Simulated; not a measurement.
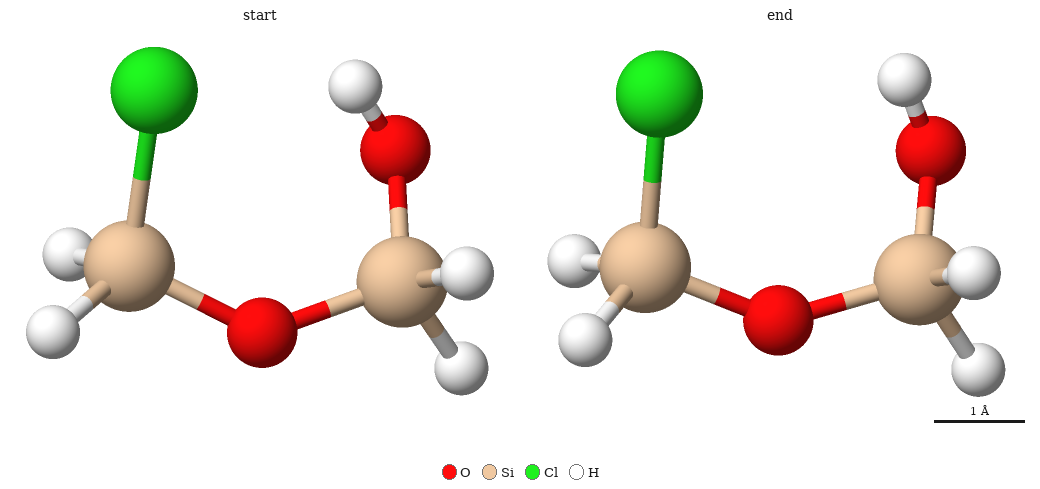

The structure of Si2H5O2Cl before (left) and after (right) a relaxation, at one scale.

Style: ball-and-stick. Shown at a tilt.

The start comes from PBE-D4/def2-SVP.

Computed with RKS PBE0-D4/def2-TZVP. Set-up: force threshold 0.005 eV/Å; at most 150 steps.

**Summarise the run.**

The energy falls by 0.115 eV in 22 geometry steps. Largest force component: 0.87 eV/Å at the start, 0.0024 eV/Å at the end. The largest move after the best rigid fit is that of an H atom, 0.34 Å. By element the largest moves are H 0.34 Å, O 0.22 Å, Cl 0.17 Å, Si 0.05 Å. Among the contacts that change: O–Si 1.693 → 1.644 Å, Cl–Si 2.104 → 2.064 Å, O–Si 1.658 → 1.618 Å, O–Si 1.671 → 1.635 Å. Bond angles that change, for instance: Si–O–Si 133.3° → 142.4°, Si–O–H 114.1° → 118.0°.

Time and hardware: a run of the PBE0-D4/def2-TZVP relaxation behind this (10 atoms in its input) took 79 s on 4 threads of Arm Neoverse V1. The host was shared with other jobs. The program was a development build.
